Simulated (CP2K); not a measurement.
# Benzonitrile: C 1s absorption

The C K edge of one free molecule of benzonitrile (C₇H₅N), computed by linear-response time-dependent DFT in CP2K (PBE with 45 % exact exchange, aug-cc-pVDZ basis) at a relaxed geometry; the core level is corrected by the GW2X method. Each line is drawn as a Gaussian of 0.6 eV full width. Dashed lines mark the ionisation thresholds.

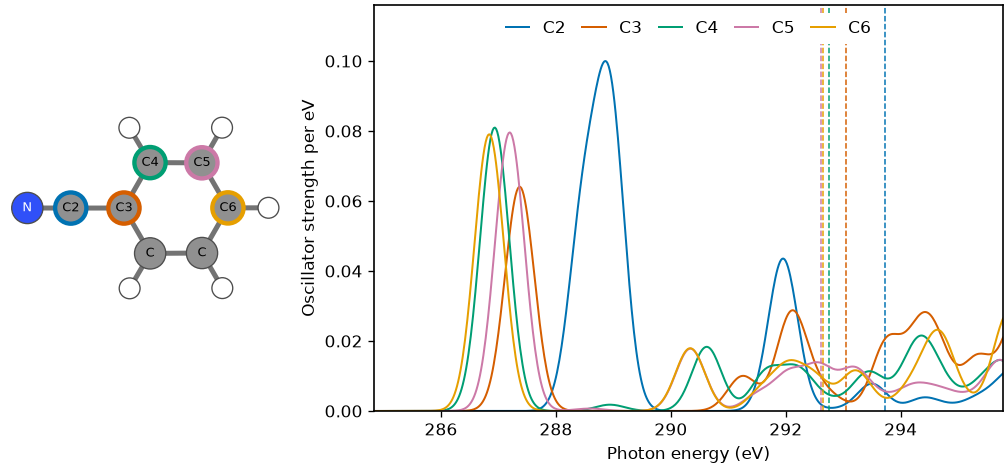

The first maxima lie at 286.8 eV for C6 (bonded to two C and H), 286.9 eV for C4 (bonded to two C and H), 287.2 eV for C5 (bonded to two C and H), 287.4 eV for C3 (bonded to three C) and 288.9 eV for C2 (bonded to C and N). The level of C2 is the deepest: its ionisation energy, 293.7 eV, exceeds that of C5 by 1.1 eV. C4 and C5 stand for several atoms each with the same bonds; the curves are for one atom. C 1s lines computed in this way lie anywhere from about right to 2.5 eV too high, depending on the molecule; vibrations are left out. Above the threshold the continuum is cut into single lines by the finite basis, so their positions mean little.

Measured cost: 55 s on 4 threads of Intel Xeon 6975P-C (Granite Rapids), shared host (CP2K, core-level spectrum, PBEh(45%), all-electron, C7H5N, 13 atoms, basis aug-cc-pVDZ).
